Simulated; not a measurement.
Atomic mendelevium (Md) in the configuration [Rn] 5f13 7s2 (high spin). All runs are scalar-relativistic, spin-polarised and spherical, computed with the in-house radial solver. Wanted, and plotted below: the eigenvalue (eV) of the 7s down orbital by 5 methods.

The deepest is TASK exchange + PW92 (−4.26) and the shallowest exchange-only LDA (−3.40), a spread of 0.862 eV. In order (eV): TASK exchange + PW92 (−4.26), PBE (−4.06), revPBE (−3.98), exchange-only PBE (−3.47), exchange-only LDA (−3.40).

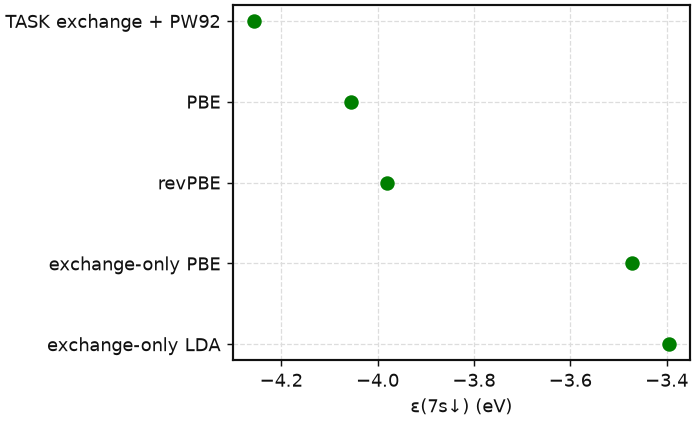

Time and hardware: 5 timed runs behind this took 0.47 to 0.5 s of wall time each (median 0.49 s), on one thread (processor not recorded).
